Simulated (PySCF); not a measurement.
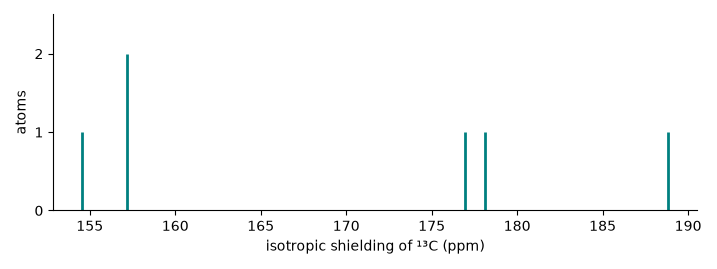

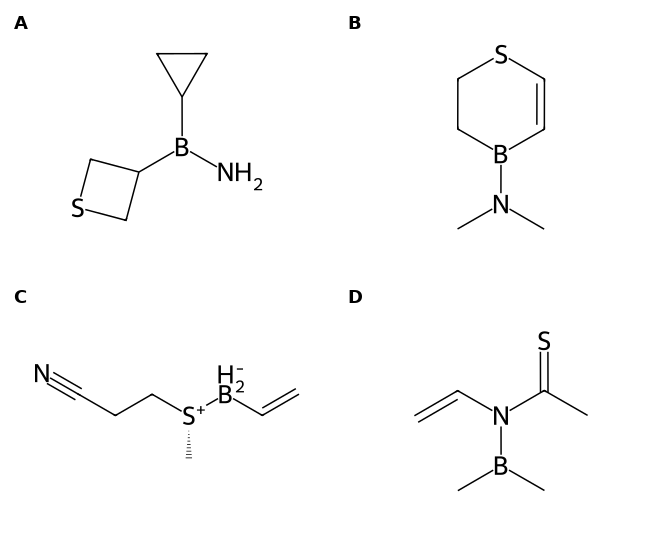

The sticks are computed shieldings of one of the molecules, for one fixed geometry (GFN2-xTB) with near-equal lines merged to their mean. Low shielding means a high chemical shift. Method: GIAO PBE0/pcSseg-1 NMR shielding, non-relativistic, gas phase (PySCF 2.14.0).

**Which molecule gives this pattern?**

A, `NB(C1CC1)C1CSC1`. Its 6 C atoms give lines at 154.6, 157.2 (2 atoms), 177.0, 178.1, 188.8 ppm.

The geometry is semi-empirical. Around B such bond lengths and angles can be off by a tenth of an ångström or more and by several degrees, and values that hang on the shape move with them.

Time and hardware: 4 timed runs behind this (PBE0/pcSseg-1 NMR shielding; inputs of 21 atoms) needed 80 s to 1.8 min of wall time each, on one thread of Arm Neoverse N1. The hosts were shared with other jobs, which can slow a run.
